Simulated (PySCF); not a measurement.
## Run report: AsH3, excited-state calculation

- system: AsH3 (arsine), SMILES [AsH3]
- method: TDDFT CAM-B3LYP/def2-SVPD, vertical, gas phase, core orbitals frozen in the response (PySCF 2.14.0)

The geometry comes from this level: PBE0-D3(BJ)/def2-SVP.

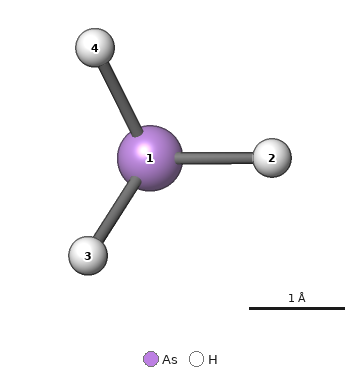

Fig. 1: The structure (ball-and-stick view, seen at a tilt; atoms are numbered from 1 in the order of the input). Bond lengths as drawn: As–H 1.53 Å.

Results in brief:

| quantity | value |
| --- | --- |
| outcome | converged |
| total energy | −2237.503493 hartree |
| HOMO | −9.10 eV |
| LUMO | 1.13 eV |
| dipole moment | 0.30 D |
| mean polarisability | 34.62 a.u. |
| vertical ionisation energy | 10.49 eV |
| lowest singlet excitation | 6.89 eV |
| hardware | 1 CPU thread, shared host |
| wall time | 2.9 s |
| peak memory | 0.29 GiB |

Remarks:

Spin–orbit coupling is left out, which matters for the heavy atoms.

The input:
```
{"job": {"kind": "uv", "xc": "CAM-B3LYP", "basis": "def2-SVPD", "ip": true}, "charge": 0, "multiplicity": 1}
As     0.048499    -0.029665     0.648231
H     -0.140851     1.243620    -0.169535
H     -0.965981    -0.789434    -0.199980
H      1.206881    -0.486901    -0.231971
```

The first line tells a small driver script what to run in PySCF; the rest is the geometry in Å.

Run as:
```bash
OMP_NUM_THREADS=1 python <driver script> task.json out
```

Log:
```
coarse grid: 14752 points
cycle   1  E = -2237.4980629459  dE = -9.480e-01  |g| = 2.005e-01  |ddm| = 1.827e+00
cycle   2  E = -2237.5018067260  dE = -3.744e-03  |g| = 1.426e-01  |ddm| = 3.871e-01
cycle   3  E = -2237.5034517576  dE = -1.645e-03  |g| = 1.239e-02  |ddm| = 1.360e-01
cycle   4  E = -2237.5034926487  dE = -4.089e-05  |g| = 4.573e-03  |ddm| = 3.726e-02
cycle   5  E = -2237.5035007209  dE = -8.072e-06  |g| = 3.963e-04  |ddm| = 1.024e-02
final grid: 29192 points
cycle   6  E = -2237.5034926648  dE = -1.131e-07  |g| = 2.182e-04  |ddm| = 1.403e-03
cycle   7  E = -2237.5034926762  dE = -1.137e-08  |g| = 2.043e-04  |ddm| = 6.748e-04
cycle   8  E = -2237.5034926813  dE = -5.112e-09  |g| = 1.918e-05  |ddm| = 2.744e-04
cycle   9  E = -2237.5034926816  dE = -3.420e-10  |g| = 7.069e-06  |ddm| = 7.332e-05
converged SCF energy = -2237.5034926816

Static polarisability (au): isotropic 34.624, principal 34.421 34.423 35.028

Singlet excitations
state   eV       nm        f      main configurations
  1   6.8915    179.9   0.14798   H->L 0.99
  2   7.1669    173.0   0.07194   H->L+1 0.93
  3   7.1675    173.0   0.07197   H->L+2 0.93
  4   9.0945    136.3   0.00000   H-1->L+2 0.49, H-2->L+1 0.49
  5   9.3629    132.4   0.09208   H-1->L 0.87
  6   9.3636    132.4   0.09204   H-2->L 0.87
  7   9.5299    130.1   0.00053   H->L+3 0.77, H-1->L+1 0.09, H-2->L+2 0.09
  8   9.5300    130.1   0.00053   H->L+4 0.77, H-2->L+1 0.09, H-1->L+2 0.09
  9   9.7367    127.3   0.03064   H->L+5 0.66, H-1->L+1 0.17, H-2->L+2 0.17
 10  10.1037    122.7   0.49797   H-2->L+2 0.27, H-1->L+1 0.27, H->L+4 0.10

Triplet excitations (Tamm-Dancoff, eV): 5.8741 5.8746 6.4959 8.0072
Vertical ionisation energy (delta-SCF) = 10.4860 eV
```

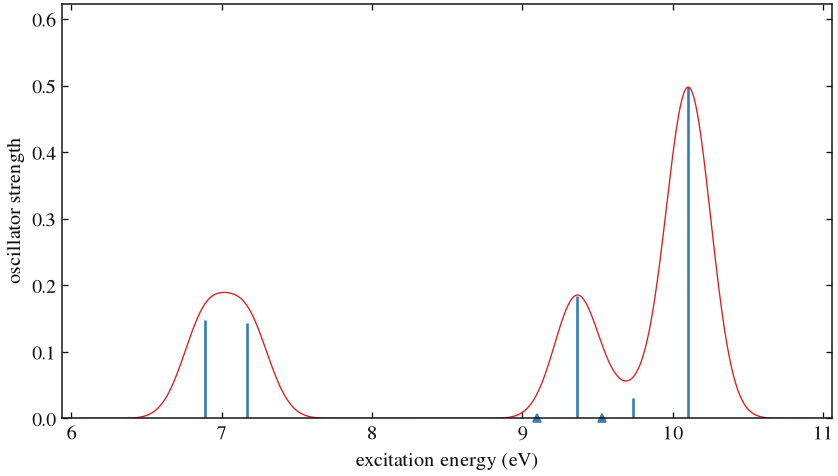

Fig. 2: Computed excitations as sticks (degenerate states added up, dark ones marked on the axis), with a Gaussian envelope of 0.35 eV full width at half maximum, scaled to the tallest. Of the 10 states the lowest lies at 6.89 eV (f = 0.148); the strongest line is at 10.10 eV, or 123 nm (f = 0.498).

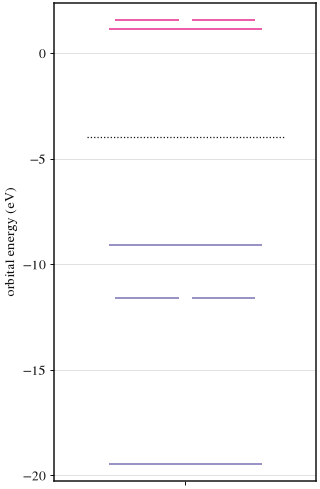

Fig. 3: Orbital energies near the frontier; the dotted line parts filled from empty levels, and levels within 0.02 eV of each other stand side by side. Highest filled −9.10 eV, lowest empty 1.13 eV, 10.23 eV apart.

Hardware used: one thread of Arm Neoverse V1. The machine was shared with other jobs.
